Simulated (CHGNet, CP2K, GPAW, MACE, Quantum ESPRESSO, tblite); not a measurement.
## Running twisted Janus MoSSe bilayer, 38.21° (42 atoms) with GPAW

Wanted: GPAW inputs and outputs for twisted Janus MoSSe bilayer, 38.21° (42 atoms), checked against a plane-wave reference.

Calculated with GPAW 26.7.0; the method is named at each step.

### Step 1. Set-up

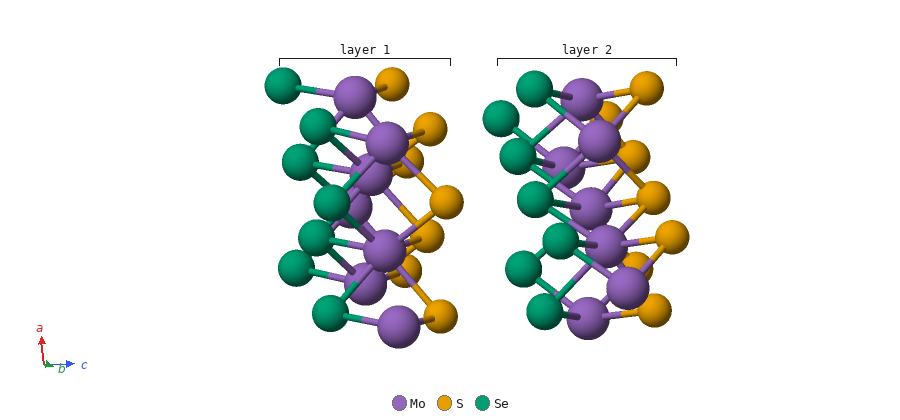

Start, viewed from the side, with the c axis across the page; molybdenum purple, sulfur orange, selenium teal.

The cell holds 42 atoms: 14 Mo, 14 S and 14 Se. Cell: a = 8.519 Å, b = 8.519 Å, c = 23.690 Å, α = 90.0°, β = 90.0°, γ = 120.0°. It derives from MoSeS (Janus MoSSe). Janus MoSSe (a = 3.22 Å) under Janus MoSSe (a = 3.22 Å), bilayer, commensurate cell of 7 unit cells a layer, twist 38.21 deg; facing planes 3.23 Å apart; 14 Å of vacuum; layers as built, displaced by a Gaussian of 0.01 Å. Then every atom was moved at random, 0.05 Å r.m.s. a Cartesian component. Regions: layer 1, 21 atoms (7 Mo, 7 S and 7 Se); layer 2, 21 atoms (7 Mo, 7 S and 7 Se). Vacuum lies along c.

The yardstick, on the same geometry:

```
method                                           : Kohn-Sham DFT, PBE, SSSP efficiency 1.3.0 pseudopotentials, plane waves (Quantum ESPRESSO 7.5); sssp-pbe-1.3.0-efficiency, cutoffs 45/360 Ry, Γ point
r.m.s. force component                           : 0.903 eV/Å
longest force                                    : 3.363 eV/Å
gap (highest filled to lowest empty level) : 0.968 eV
time                                             : 2.3 min on 4 MPI ranks of Arm Neoverse V1, shared host
CPU time                                         : 9.4 min
```

### Step 2. PBE, LCAO dzp, h 0.2 Å

Method: Kohn-Sham DFT, PBE, PAW, atomic orbitals (dzp).

run.py

```python
import numpy as np
from ase.io import read
from gpaw import GPAW, FermiDirac

atoms = read("structure.xyz")
atoms.calc = GPAW(
    mode="lcao",
    basis="dzp",
    h=0.2,
    xc="PBE",
    kpts={"size": (1, 1, 1), "gamma": True},
    occupations=FermiDirac(0.05),
    maxiter=200,
    symmetry={"point_group": False},
    txt="gpaw.txt",
)
energy = atoms.get_potential_energy(force_consistent=True)
forces = atoms.get_forces()
print(f"energy {energy:.6f} eV")
print("forces (eV/A)")
for i, (a, f) in enumerate(zip(atoms, forces)):
    print(f"{i:4d} {a.symbol:2s} {f[0]:10.5f} {f[1]:10.5f} {f[2]:10.5f}")
print(f"Fermi level {atoms.calc.get_fermi_level():.4f} eV")
for k in range(len(atoms.calc.get_ibz_k_points())):
    for s in range(atoms.calc.get_number_of_spins()):
        e = atoms.calc.get_eigenvalues(kpt=k, spin=s)
        n = np.searchsorted(e, atoms.calc.get_fermi_level())
        print(f"k {k} spin {s} levels about the Fermi level:", np.round(e[max(n - 6, 0):n], 4).tolist(), "|", np.round(e[n:n + 6], 4).tolist())
```

structure.xyz

```xyz
42
Lattice="8.51930 0.00000 0.00000 -4.25965 7.37793 0.00000 0.00000 0.00000 23.69000" Properties=species:S:1:pos:R:3 pbc="T T T"
Mo 0.56824 1.83637 8.70228
S 1.79676 0.29962 10.20897
Se 1.86960 0.36602 7.03948
Mo 0.01815 4.90809 8.72432
S 1.23053 3.51012 10.29733
Se 1.18227 3.53499 7.05986
Mo 3.66654 0.71079 8.73664
S 0.59017 6.79190 10.28051
Se 0.68027 6.63055 6.97244
Mo 3.04650 3.87548 8.76980
S 4.19145 2.48909 10.13695
Se 4.19989 2.46489 7.03190
Mo 2.39256 7.03309 8.67694
S 3.62228 5.54400 10.28051
Se 3.67395 5.65695 6.99589
Mo 6.07980 2.86588 8.73521
S 7.26871 1.39288 10.16325
Se 7.26121 1.36529 6.98310
Mo -2.99206 5.94115 8.69423
S -1.91024 4.51079 10.24095
Se -1.79872 4.53337 7.03356
Mo 4.86380 0.73669 15.05381
S 4.29492 2.45287 16.75262
Se 4.32141 2.49743 13.38675
Mo 2.44768 2.79933 15.29805
S 1.84072 4.59549 16.77773
Se 1.81440 4.59077 13.33107
Mo -2.34937 7.00048 15.26536
S 1.17528 1.49956 16.70287
Se 1.21860 1.44725 13.43436
Mo 0.06389 4.99102 15.18079
S -0.56773 6.74018 16.76518
Se -0.64419 6.69451 13.51372
Mo -0.53407 1.70843 15.11375
S -1.27538 3.58427 16.68747
Se -1.26299 3.53226 13.49335
Mo 2.97353 5.95849 15.09479
S 6.66567 0.35709 16.51880
Se 6.68152 0.34529 13.45284
Mo 5.40993 3.89820 15.12986
S 4.85200 5.62921 16.69411
Se 4.87364 5.59085 13.43057
```

The run is started by

```
> OMP_NUM_THREADS=1 python run.py > output.txt
```

Output:

```text
energy -277.862115 eV
forces (eV/A)
   0 Mo    0.70186   -2.02069    0.15961
   1 S     0.02577    0.71383    0.65492
   2 Se   -0.54970    0.12778   -0.73549
   3 Mo   -0.62148    1.05235    1.26257
   4 S    -0.42113    0.07621    0.21980
   5 Se    0.85619    0.13478   -1.34626
   6 Mo   -0.32357   -0.53884   -1.41281
   7 S     0.40789   -1.30897    0.31669
   8 Se   -1.23254    0.36971   -0.30943
   9 Mo   -1.55276    0.53953   -2.54200
  10 S     1.14630   -0.60076    2.56175
  11 Se    0.55436    0.20382   -0.79101
  12 Mo    1.01484   -0.60034    0.99207
  13 S     0.36725    1.52810    0.07056
  14 Se    0.07042   -0.46777   -0.15050
  15 Mo   -0.79542   -1.95220   -1.76315
  16 S     0.07411    0.22767    1.42554
  17 Se    0.13939    0.76055   -0.47309
  18 Mo   -1.51165    0.19261    0.15741
  19 S     1.31661    1.13353    1.26016
  20 Se    0.17996    0.32773   -1.21325
  21 Mo   -0.65309    0.41740    2.20236
  22 S     0.16262   -0.15575   -0.15959
  23 Se   -1.19383    0.14080    0.13759
[...]
34 S     0.62158   -0.52118   -0.25326
  35 Se    0.92985    0.04577   -0.32880
  36 Mo    1.66332   -0.66153    0.66838
  37 S     0.17815    0.07343    2.00263
  38 Se    0.51339    0.05401   -1.76702
  39 Mo    0.78745   -0.71076    1.40707
  40 S    -0.61600   -0.00321    0.39213
  41 Se    0.03782    1.21097   -0.08710
Fermi level 2.4571 eV
k 0 spin 0 levels about the Fermi level: [1.2659, 1.3635, 1.415, 1.464, 1.5989, 1.9786] | [2.9508, 3.0216, 3.0726, 3.1602, 3.1976, 3.2591]
```

gpaw.txt:

```text
Input parameters:
  mode=LCAO(),
  basis={'default': 'dzp'},
  h=0.2,
  kpts=MonkhorstPack(size=(1, 1, 1), gamma=True),
  maxiter=200,
  occupations=Occupations(name='fermi-dirac', width=0.05, fixmagmom=False),
  symmetry=Symmetry(point_group=False),
  xc=XC(name='PBE')
Unit cell  # Å
| periodic |         x |        y |         z |   lengths |     angles |
|----------|-----------|----------|-----------|-----------|------------|
|      yes |  8.519300 | 0.000000 |  0.000000 |  8.519300 |  90.000000 |
|      yes | -4.259650 | 7.377930 |  0.000000 |  8.519300 |  90.000000 |
|      yes |  0.000000 | 0.000000 | 23.690000 | 23.690000 | 120.000001 |
Number of symmetries: 1
Symmetry operations  # r_c * U_cc + t_c -> r_c
|   | kind |            matrix            |
|---|------|------------------------------|
| 0 |  E   |  1, 0, 0,  0, 1, 0,  0, 0, 1 |
BZ-sampling:
  Number of BZ points: 1
  Number of IBZ points: 1
  Monkhorst-Pack size: [1, 1, 1]
  Monkhorst-Pack shift: [0, 0, 0]
[... lines left out ...]
  Fermi-Dirac:
[... lines left out ...]
FastPoissonSolver using
    Stencil: 8*3+1=25 point O(h^6) finite-difference Laplacian
xc functional:
  name: PBE with 2 nearest neighbor stencil
interpolation: tri-quintic # 5. degree polynomial
convergence criteria:
- Maximum [total energy] change in last 3 cyles: 0.0005 eV / valence electron
- Maximum integral of absolute [dens]ity change: 0.0001 electrons / valence electron
- Maximum integral of absolute [eigenst]ate change: 4e-08 eV^2 / valence electron
maximum number of iterations: 200
SCF iterations
|iter     |      energy | eigst |  dens |
|---------|-------------|-------|-------|
|iter:   1| -291.726178 |      c|       |
|iter:   2| -287.254410 |      c| -1.09 |
|iter:   3| -278.876709 |      c| -1.15 |
|iter:   4| -278.859436 |      c| -1.49 |
|iter:   5| -278.096826 |      c| -1.74 |
|iter:   6| -278.087196 |      c| -1.93 |
|iter:   7| -277.877165 |      c| -2.08 |
|iter:   8| -277.872652 |      c| -2.49 |
|iter:   9| -277.862664c|      c| -2.66 |
|iter:  10| -277.863005c|      c| -3.05 |
|iter:  11| -277.862092c|      c| -3.24 |
|iter:  12| -277.862043c|      c| -3.77 |
|iter:  13| -277.862039c|      c| -4.12c|
Converged in 13 steps
Energy contributions relative to reference atoms: (reference = -2619333.145235)
Energy contributions:
  Kinetic:         266.528237
  Coulomb:        -322.952426
  Zero:              3.520569
  External:          0.000000
  Xc:             -224.958342
  Entropy:          -0.000153
  Spinorbit:         0.000000
  ----------------------------
  Free energy:    -277.862115
  Extrapolated:   -277.862039
dipole moment: (21.511287, -13.677826, -0.953475)  # |e|*Ang
Fermi level: 2.457
Eigenvalues  # (at kpt = [0.000, 0.000, 0.000])
| band index |      eig [eV] | occ [0-2] |
|------------|---------------|-----------|
|          0 |       -59.671 |     2.000 |
|        ... |               |           |
|        174 |         1.077 |     2.000 |
|        175 |         1.131 |     2.000 |
[...]
|        189 |         3.523 |     0.000 |
|        ... |               |           |
|        222 |         5.099 |     0.000 |
Gap: 0.972 eV
Transition (v -> c):
  (s=0, k=0, n=181, [0.00, 0.00, 0.00]) -> (s=0, k=0, n=182, [0.00, 0.00, 0.00])
No difference between direct/indirect transitions
```

Banners, paths, timers and routine set-up lines are dropped from the logs unmarked, and long logs keep their key lines alone; longer cuts are marked.

Numbers from this run, and their distance from the reference:

| Property | Result |
| --- | --- |
| r.m.s. force component | 1.008 eV/Å |
| r.m.s. difference of force components | 201.6 meV/Å |
| longest difference of force vectors | 598.6 meV/Å |
| force difference over r.m.s. force | 22.33 % |
| slope of forces against the reference's | 1.099 |
| correlation of force components | 0.9838 |
| gap (highest filled to lowest empty level) | 0.9722 eV |
| gap difference | 0.0042 eV |

Length of the force difference by element (eV/Å):

| element | atoms | mean | most |
| --- | --- | --- | --- |
| Mo | 14 | 0.18 | 0.31 |
| S | 14 | 0.44 | 0.60 |
| Se | 14 | 0.35 | 0.44 |

Levels nearest the highest filled one (eV from it): -0.71, -0.62, -0.56, -0.51, -0.38, 0.00, 0.97, 1.04, 1.09, 1.18, 1.22, 1.28.

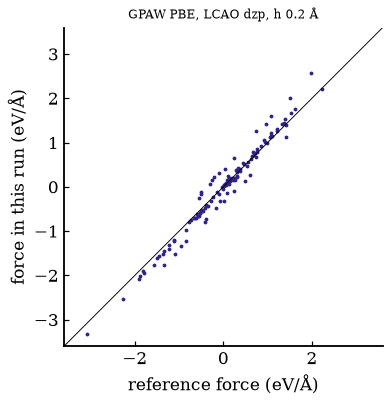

Force components against those of the reference; the line marks equality.

Local excerpt of 13 atoms (numbers count through the whole input) about Mo10, picked at random; x, y, z are measured from there.

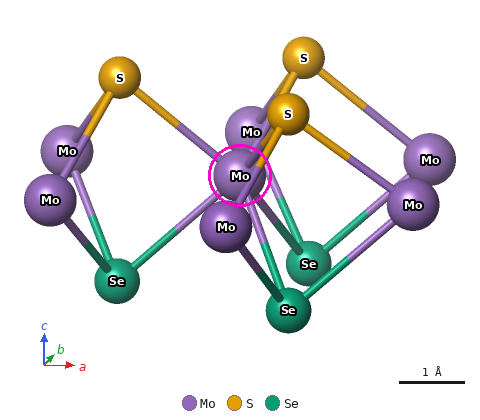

The atoms of the table, within 3.2 Å (arrows a, b, c point along x, y, z); some may hide others; the central atom is ringed.

| atom | x | y | z | distance (Å) | Fx | Fy | Fz (eV/Å) |
| --- | --- | --- | --- | --- | --- | --- | --- |
| Mo10 | 0.00 | 0.00 | 0.00 | 0.00 | -1.55 | 0.54 | -2.54 |
| S11 | 1.14 | -1.39 | 1.37 | 2.26 | 1.15 | -0.60 | 2.56 |
| S14 | 0.58 | 1.67 | 1.51 | 2.32 | 0.37 | 1.53 | 0.07 |
| S5 | -1.82 | -0.37 | 1.53 | 2.40 | -0.42 | 0.08 | 0.22 |
| Se12 | 1.15 | -1.41 | -1.74 | 2.52 | 0.55 | 0.20 | -0.79 |
| Se6 | -1.86 | -0.34 | -1.71 | 2.55 | 0.86 | 0.13 | -1.35 |
| Se15 | 0.63 | 1.78 | -1.77 | 2.59 | 0.07 | -0.47 | -0.15 |
| Mo16 | 3.03 | -1.01 | -0.03 | 3.20 | -0.80 | -1.95 | -1.76 |
| Mo4 | -3.03 | 1.03 | -0.05 | 3.20 | -0.62 | 1.05 | 1.26 |
| Mo1 | -2.48 | -2.04 | -0.07 | 3.21 | 0.70 | -2.02 | 0.16 |
| Mo7 | 0.62 | -3.16 | -0.03 | 3.23 | -0.32 | -0.54 | -1.41 |
| Mo13 | -0.65 | 3.16 | -0.09 | 3.23 | 1.01 | -0.60 | 0.99 |
| Mo19 | 2.48 | 2.07 | -0.08 | 3.23 | -1.51 | 0.19 | 0.16 |

Atoms are counted from 1 here, from 0 in the log.

Forces lie 22 % from the reference's.

### Step 3. PBE, LCAO szp(dzp), h 0.2 Å

Method: Kohn-Sham DFT, PBE, PAW, atomic orbitals (szp(dzp)).

Changes to run.py since step 2:

```diff
@@ -7,3 +7,3 @@
     mode="lcao",
-    basis="dzp",
+    basis="szp(dzp)",
     h=0.2,
```

structure.xyz is that of step 2.

Output:

```text
energy -270.868326 eV
forces (eV/A)
   0 Mo    0.73326   -2.06846    0.15855
   1 S     0.01168    0.75055    0.89756
   2 Se   -0.57041    0.13647   -0.88114
   3 Mo   -0.64694    1.11982    1.33967
   4 S    -0.42383    0.08081    0.47010
   5 Se    0.91324    0.14262   -1.55775
   6 Mo   -0.30869   -0.60699   -1.48846
   7 S     0.40934   -1.36828    0.54613
   8 Se   -1.30585    0.37262   -0.46501
   9 Mo   -1.62823    0.60086   -2.67457
  10 S     1.20385   -0.62838    2.90913
  11 Se    0.58561    0.22193   -0.95054
  12 Mo    1.03605   -0.65994    1.04859
  13 S     0.38540    1.59957    0.26430
  14 Se    0.06724   -0.50496   -0.26696
  15 Mo   -0.81644   -2.03310   -1.87143
  16 S     0.07525    0.23626    1.71446
  17 Se    0.13537    0.82251   -0.61456
  18 Mo   -1.57187    0.17068    0.15865
  19 S     1.37916    1.17059    1.54729
  20 Se    0.18846    0.33172   -1.42448
  21 Mo   -0.70631    0.44434    2.17093
  22 S     0.20546   -0.18062    0.02227
  23 Se   -1.26909    0.14409    0.00420
[...]
34 S     0.65554   -0.56397   -0.11752
  35 Se    0.99614    0.05201   -0.48081
  36 Mo    1.70877   -0.75106    0.56352
  37 S     0.16881    0.08493    2.31479
  38 Se    0.53926    0.07289   -2.01123
  39 Mo    0.76475   -0.75999    1.34784
  40 S    -0.68118   -0.00802    0.57743
  41 Se    0.02940    1.28402   -0.23702
Fermi level 2.4353 eV
k 0 spin 0 levels about the Fermi level: [1.2033, 1.2942, 1.3828, 1.4128, 1.5451, 1.9503] | [2.9356, 3.0035, 3.0619, 3.1548, 3.1926, 3.2504]
```

gpaw.txt:

```text
Input parameters:
  mode=LCAO(),
  basis={'default': 'szp(dzp)'},
  h=0.2,
  kpts=MonkhorstPack(size=(1, 1, 1), gamma=True),
  maxiter=200,
  occupations=Occupations(name='fermi-dirac', width=0.05, fixmagmom=False),
  symmetry=Symmetry(point_group=False),
  xc=XC(name='PBE')
Unit cell  # Å
| periodic |         x |        y |         z |   lengths |     angles |
[... lines left out ...]
  Fermi-Dirac:
[... lines left out ...]
convergence criteria:
- Maximum [total energy] change in last 3 cyles: 0.0005 eV / valence electron
[... lines left out ...]
Converged in 13 steps
[... lines left out ...]
  Free energy:    -270.868326
  Extrapolated:   -270.868258
dipole moment: (21.365726, -13.540227, -1.029959)  # |e|*Ang
Fermi level: 2.435
Eigenvalues  # (at kpt = [0.000, 0.000, 0.000])
| band index |      eig [eV] | occ [0-2] |
|------------|---------------|-----------|
|          0 |       -59.884 |     2.000 |
|        ... |               |           |
|        174 |         1.006 |     2.000 |
|        175 |         1.061 |     2.000 |
[...]
|        189 |         3.450 |     0.000 |
|        ... |               |           |
|        222 |         5.095 |     0.000 |
Gap: 0.985 eV
Transition (v -> c):
  (s=0, k=0, n=181, [0.00, 0.00, 0.00]) -> (s=0, k=0, n=182, [0.00, 0.00, 0.00])
No difference between direct/indirect transitions
```

Compared with the plane-wave run:

```
r.m.s. force component                           : 1.085 eV/Å
r.m.s. difference of force components            : 311.6 meV/Å
longest difference of force vectors              : 951.6 meV/Å
force difference over r.m.s. force               : 34.51 %
slope of forces against the reference's          : 1.162
correlation of force components                  : 0.9673
gap (highest filled to lowest empty level) : 0.9853 eV
gap difference                                   : 0.0173 eV
```

This is a coarse setting, run to see what it loses.

Against the first run (22 %), the force difference from the reference is 35 %, with 476 basis functions against 770: the smaller basis costs accuracy.

### Step 4. PBE, LCAO dzp, h 0.2 Å, other mixer settings

Method: Kohn-Sham DFT, PBE, PAW, atomic orbitals (dzp).

Changes to run.py since step 3:

```diff
@@ -2,3 +2,3 @@
 from ase.io import read
-from gpaw import GPAW, FermiDirac
+from gpaw import GPAW, FermiDirac, Mixer
 
@@ -7,3 +7,3 @@
     mode="lcao",
-    basis="szp(dzp)",
+    basis="dzp",
     h=0.2,
@@ -12,2 +12,3 @@
     occupations=FermiDirac(0.05),
+    mixer=Mixer(0.1, 5, 50),
     maxiter=200,
```

structure.xyz is that of step 3.

Output:

```text
energy -277.862116 eV
forces (eV/A)
   0 Mo    0.70119   -2.01981    0.16149
   1 S     0.02512    0.71419    0.66496
   2 Se   -0.55078    0.12864   -0.74542
   3 Mo   -0.62208    1.05138    1.26309
   4 S    -0.42133    0.07205    0.22899
   5 Se    0.85591    0.13180   -1.35623
   6 Mo   -0.32325   -0.53831   -1.41006
   7 S     0.40635   -1.30461    0.32651
   8 Se   -1.23167    0.37138   -0.32146
   9 Mo   -1.55200    0.53846   -2.53961
  10 S     1.14641   -0.60148    2.57117
  11 Se    0.55435    0.20350   -0.80139
  12 Mo    1.01450   -0.59904    0.99288
  13 S     0.36907    1.52750    0.08103
  14 Se    0.07132   -0.46669   -0.16163
  15 Mo   -0.79528   -1.95171   -1.76010
  16 S     0.07470    0.22901    1.43374
  17 Se    0.14041    0.76018   -0.48292
  18 Mo   -1.51018    0.19217    0.15919
  19 S     1.31407    1.13163    1.26911
  20 Se    0.17854    0.32707   -1.22299
  21 Mo   -0.65207    0.41761    2.20107
  22 S     0.16059   -0.15368   -0.15135
  23 Se   -1.19003    0.13954    0.12765
[...]
34 S     0.62005   -0.52160   -0.24238
  35 Se    0.92759    0.04410   -0.33964
  36 Mo    1.66224   -0.66051    0.66903
  37 S     0.18055    0.07302    2.00924
  38 Se    0.51424    0.05501   -1.77579
  39 Mo    0.78738   -0.71073    1.40705
  40 S    -0.61540   -0.00162    0.40047
  41 Se    0.03734    1.21055   -0.09704
Fermi level 2.4569 eV
k 0 spin 0 levels about the Fermi level: [1.2657, 1.3632, 1.4146, 1.4639, 1.5986, 1.9785] | [2.9504, 3.0212, 3.0721, 3.1598, 3.1972, 3.2587]
```

gpaw.txt:

```text
Input parameters:
  mode=LCAO(),
  basis={'default': 'dzp'},
  h=0.2,
  kpts=MonkhorstPack(size=(1, 1, 1), gamma=True),
  maxiter=200,
  mixer=Pulay(name='pulay', nmaxold=5, beta=0.1, weight=50, sigma=0.015, g_ss=None),
  occupations=Occupations(name='fermi-dirac', width=0.05, fixmagmom=False),
  symmetry=Symmetry(point_group=False),
  xc=XC(name='PBE')
Unit cell  # Å
[... lines left out ...]
  Fermi-Dirac:
[... lines left out ...]
convergence criteria:
- Maximum [total energy] change in last 3 cyles: 0.0005 eV / valence electron
[... lines left out ...]
Converged in 15 steps
[... lines left out ...]
  Free energy:    -277.862116
  Extrapolated:   -277.862040
dipole moment: (21.511037, -13.677280, -0.953681)  # |e|*Ang
Fermi level: 2.457
Eigenvalues  # (at kpt = [0.000, 0.000, 0.000])
| band index |      eig [eV] | occ [0-2] |
|------------|---------------|-----------|
|          0 |       -59.671 |     2.000 |
|        ... |               |           |
|        174 |         1.077 |     2.000 |
|        175 |         1.131 |     2.000 |
[...]
|        189 |         3.523 |     0.000 |
|        ... |               |           |
|        222 |         5.099 |     0.000 |
Gap: 0.972 eV
Transition (v -> c):
  (s=0, k=0, n=181, [0.00, 0.00, 0.00]) -> (s=0, k=0, n=182, [0.00, 0.00, 0.00])
No difference between direct/indirect transitions
```

Against the reference:

```yaml
r_m_s_force_component: 1.009 eV/Å
r_m_s_difference_of_force_components: 205.4 meV/Å
longest_difference_of_force_vectors: 608 meV/Å
force_difference_over_r_m_s_force: 22.74 %
slope_of_forces_against_the_reference_s: 1.098
correlation_of_force_components: 0.983
spacing_of_highest_filled_and_lowest_empty_level: 0.9719 eV
gap_difference: 0.0039 eV
energy_less_the_same_level_run_s: 0 meV/atom
r_m_s_force_difference_from_the_same_level_run: 4.765 meV/Å
```

Against the first run (22 %), the force difference from the reference is 23 %: another solver or mixer reaches the same state.

(Part 1 of 2 ends here.)

[Also dropped from logs without a mark: logging warnings of Python, and SIESTA's first energy breakdown and zero terms.]

[Logs are printed without paths, hosts, clocks, repeated set-up lines and the standing remarks that a program may print on its own settings, such as how far it seeks lower states.]

[Hosts, paths, dates, database ids (printed as entryN), source tags and the programs' standing remarks are cut or masked in the printed files.]
